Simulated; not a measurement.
# States across FeCo/LiF/FeCo

The density of states of FeCo/LiF/FeCo, layer by layer along the current (PBE). Dotted lines bound the barrier, the dashed one is the Fermi level; the scale's end colour stands for higher values too. The parts are FeCo B2 (001), LiF rock salt (001) and FeCo B2 (001). To fit on one net, parts of the stack are strained in the plane by up to 1.3 %. The stack stands between vacuum, so its outermost layers are free surfaces.

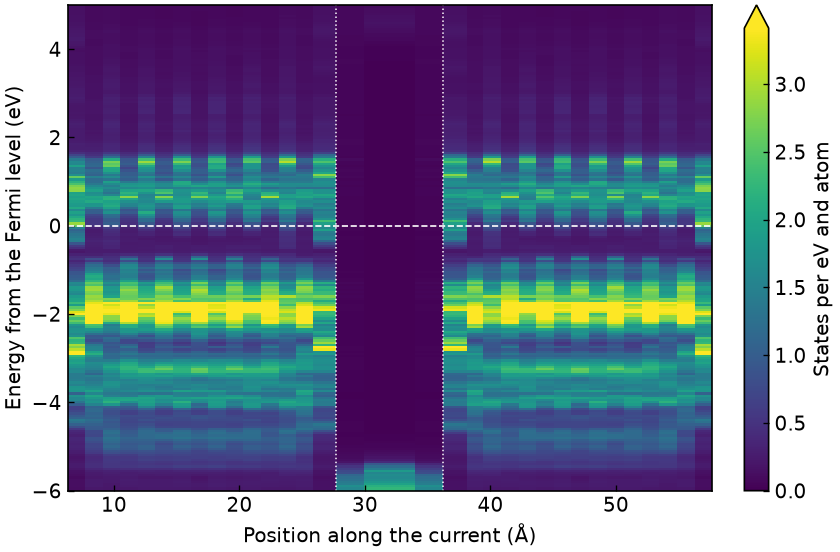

Within 0.15 eV of the Fermi level the layers inside both electrodes have about 0.38 (Co) and about 0.79 (Fe) states per eV and atom; the barrier's first layer has 0.031 (F/Li), its last one 0.031 (F/Li), and those between them about 0.00081. States of a metal reach a little way into an insulator beside it; here few of them are left in the middle.

Values given without a source come from calculations.

Run time: 11 min on 4 threads of Arm Neoverse V2, shared host (SCF, transmission and DOS, PBE, spin-polarised, Li2Fe8Co7F2, 38 atoms, k-mesh 10×10×1, cutoff 420 eV).
